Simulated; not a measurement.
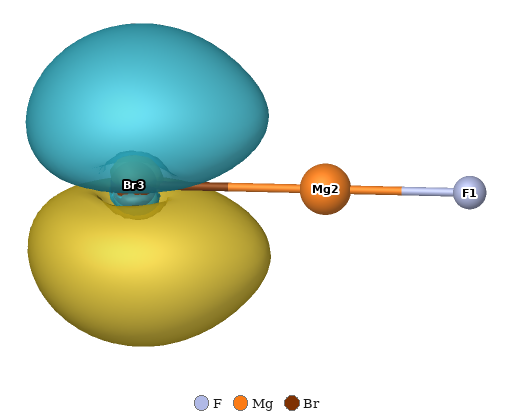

*BrFMg. The HOMO at ±0.1 Å⁻³ᐟ² (yellow and cyan are the two phases), seen from one side.*

Geometry: PBE0-D4/def2-TZVP.

The calculation used RKS PBE0-D4/def2-TZVPP.

Describe this orbital and give its energy.

Answer. Its weight (Hirshfeld) is mainly on Br3 (about 90 %); largely a lone pair of Br3. It is one of a degenerate set, so its orientation is arbitrary. Its energy is −8.53 eV.

The PBE0-D4/def2-TZVPP single point behind this (3 atoms in its input) took 2 s of wall time on 2 threads (processor not recorded). The program was a development build.
